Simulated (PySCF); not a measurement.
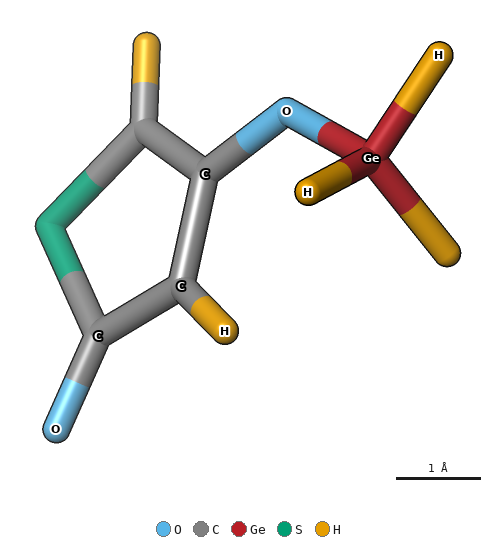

Figure 1. The structure as given in the input (stick view, seen at a tilt). Sticks mark near contacts.

C4H5GeO2S (charge −1): NMR shielding calculation

- system: C4H5GeO2S, charge −1
- method: GIAO PBE0/pcSseg-1 NMR shielding, non-relativistic, gas phase (PySCF 2.14.0)

The geometry comes from this level: GFN2-xTB. Figures and captions count atoms from 1; the log counts them from 0 in places.

## Log
```
coarse grid: 57176 points
cycle   1  E = -2779.8545453172  dE =  8.416e-01  |g| = 1.314e+00  |ddm| = 3.847e+00
cycle   2  E = -2779.1670234286  dE =  6.875e-01  |g| = 2.238e+00  |ddm| = 4.034e+00
cycle   3  E = -2780.0395118080  dE = -8.725e-01  |g| = 5.221e-01  |ddm| = 3.519e+00
cycle   4  E = -2780.0924478826  dE = -5.294e-02  |g| = 1.340e-01  |ddm| = 6.531e-01
cycle   5  E = -2780.0946009727  dE = -2.153e-03  |g| = 7.272e-02  |ddm| = 1.897e-01
cycle   6  E = -2780.0958431406  dE = -1.242e-03  |g| = 1.467e-02  |ddm| = 9.836e-02
cycle   7  E = -2780.0958953397  dE = -5.220e-05  |g| = 4.104e-03  |ddm| = 2.276e-02
cycle   8  E = -2780.0958990877  dE = -3.748e-06  |g| = 8.958e-04  |ddm| = 5.536e-03
final grid: 118896 points
cycle   9  E = -2780.0959483713  dE =  3.289e-07  |g| = 1.514e-03  |ddm| = 3.547e-03
cycle  10  E = -2780.0959467323  dE =  1.639e-06  |g| = 2.944e-03  |ddm| = 5.406e-03
cycle  11  E = -2780.0959489374  dE = -2.205e-06  |g| = 2.904e-04  |ddm| = 3.737e-03
cycle  12  E = -2780.0959489538  dE = -1.644e-08  |g| = 4.411e-05  |ddm| = 3.351e-04
cycle  13  E = -2780.0959489542  dE = -3.806e-10  |g| = 1.600e-05  |ddm| = 6.122e-05
```

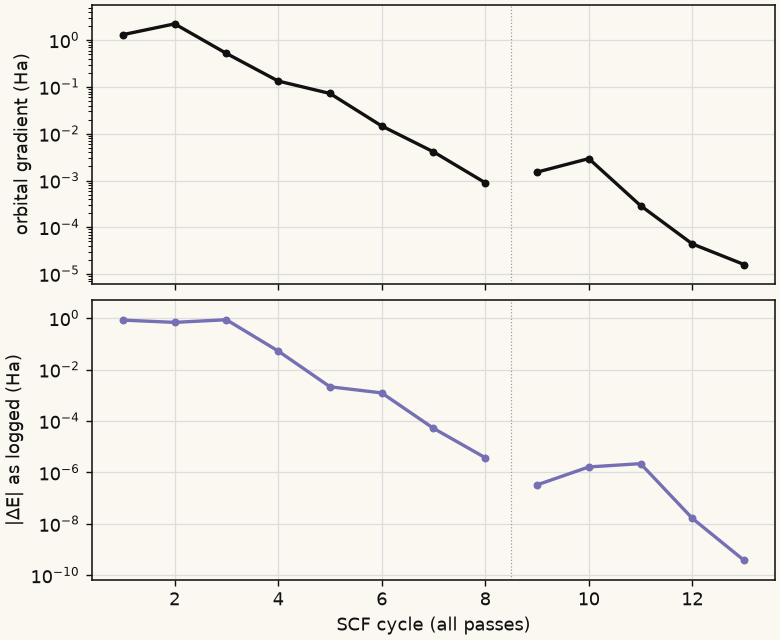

Figure 2. Convergence of the self-consistent field: orbital gradient and size of the energy change against the SCF cycle. The dotted line marks the change from a coarse to the final integration grid. The first 8 cycles use a coarse grid, the final grid takes over at cycle 9, and the field converges after 13 cycles in all.

```
converged SCF energy = -2780.0959489542

GIAO shielding tensors (ppm)
atom      isotropic    diamagn.    paramagn.     s11        s22        s33       span
  0 O       -4.498     396.297    -400.795   -239.082    -45.423    271.011    510.093
  1 C        4.085     247.874    -243.789    -66.919     35.698     43.476    110.395
  2 C      114.691     256.540    -141.850     79.363    127.362    137.347     57.984
  3 C       31.163     248.700    -217.536    -48.951     54.833     87.608    136.558
  4 O      270.564     403.777    -133.213    176.268    316.610    318.814    142.546
  5 Ge    1442.429    2755.557   -1313.129   1306.464   1339.755   1681.067    374.603
  6 C      112.829     255.252    -142.423     45.437    138.500    154.550    109.113
  7 S      343.062    1055.412    -712.350     95.522    393.168    540.496    444.974
  8 H       27.827      34.122      -6.295     24.088     28.063     31.329      7.242
  9 H       26.755      29.016      -2.262     20.343     22.531     37.389     17.046
 10 H       26.755      29.017      -2.262     20.342     22.524     37.398     17.056
 11 H       27.373      29.029      -1.656     20.227     23.183     38.710     18.483
 12 H       27.861      32.250      -4.389     23.808     27.354     32.422      8.614
```

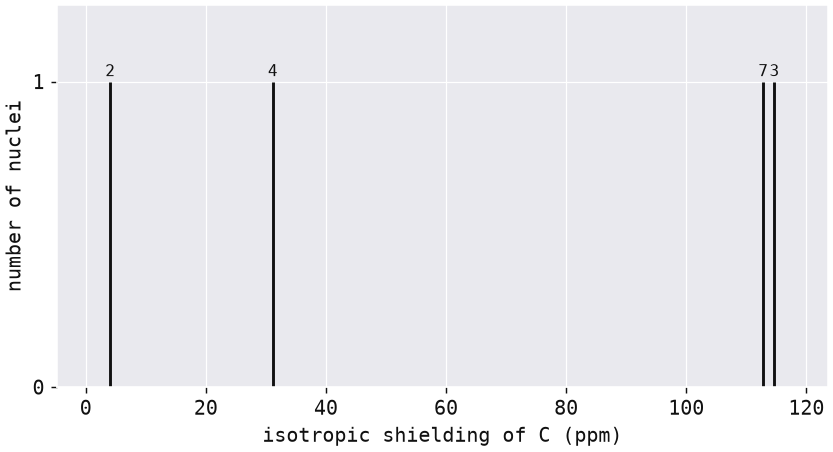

Figure 3. Isotropic shieldings of the carbon nuclei in this fixed geometry, labelled by atom number; shielding grows to the right, so chemical shift grows to the left. The least shielded is C2 (4.1 ppm), the most shielded C3 (114.7 ppm).

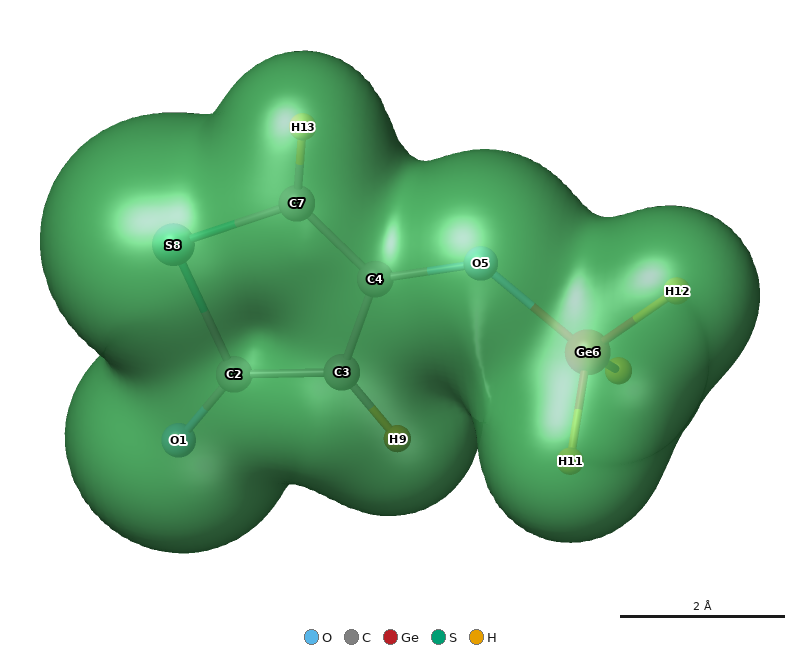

Figure 4. Isosurface of the electron density at 0.05 e/Å³ (green), seen at a tilt. At this value the surface is in one piece. On the grid the lowest density along these lines, outside the cores, is 2.7 e/Å³ (C–O, 1.23 Å), 2.2 e/Å³ (C–C, 1.35 Å), 1.1 e/Å³ (Ge–O, 1.72 Å) and 1.4 e/Å³ (C–S, 1.74 Å).

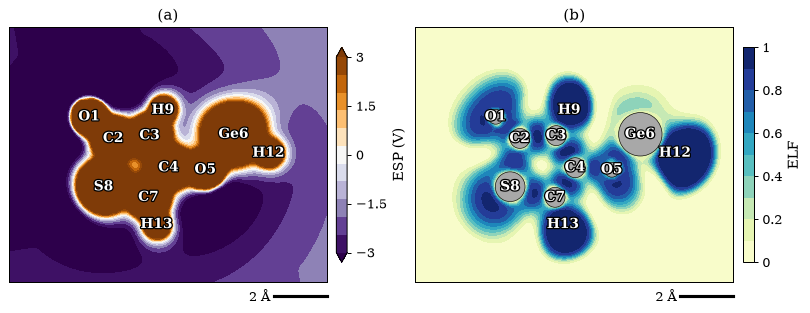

Figure 5. (a) molecular electrostatic potential; (b) electron localisation function on the plane of atoms S8, C7 and H13. Grey discs, where drawn, cover atomic cores. Atoms in the plane: O, C, Ge, S and H. C–O (1.23 Å): the ELF peaks at about 0.85 between the atoms; a double or triple bond. C–C (1.35 Å): the ELF peaks at about 0.95 between the atoms (a double or triple bond). Ge–O (1.72 Å): the ELF peaks at about 0.85 in the valence shell of O, 0.6 Å from its nucleus, and is about 0.30 at the midpoint.

This output came from the following input.

## The input
```
{"job": {"kind": "nmr", "xc": "PBE0", "basis": "pcSseg-1"}, "charge": -1, "multiplicity": 1}
O      2.918191     1.832801    -0.214672
C      2.166527     0.863427    -0.189695
C      0.802842     0.719177    -0.038134
C      0.311257    -0.600075    -0.071402
O     -1.035505    -0.926881     0.060870
Ge    -2.318857     0.194444     0.270489
C      1.246574    -1.562341    -0.245517
S      2.838658    -0.862150    -0.383493
H      0.149134     1.573311     0.098355
H     -2.487729     1.145679    -0.887167
H     -2.222187     0.990676     1.547527
H     -3.490849    -0.742951     0.337556
H      1.117556    -2.624631    -0.302443
```

The first line tells a small driver script what to run in PySCF; the rest is the geometry in Å.

Launch command:
```bash
OMP_NUM_THREADS=1 python <driver script> task.json out
```

## Summary

```csv
quantity,value
outcome,converged
total energy,−2780.095949 hartree
HOMO,−0.24 eV
LUMO,3.77 eV
"isotropic shielding, O",−4.5 to 270.6 ppm
"isotropic shielding, C",4.1 to 114.7 ppm
"isotropic shielding, Ge",1442.4 ppm
"isotropic shielding, S",343.1 ppm
"isotropic shielding, H",26.8 to 27.9 ppm
hardware,"1 CPU thread, shared host"
wall time,34 s
peak memory,0.87 GiB
```

## Remarks

Spin–orbit coupling is left out, which matters for the heavy atoms.

Hardware used: one thread of Arm Neoverse V2. The machine was shared with other jobs.
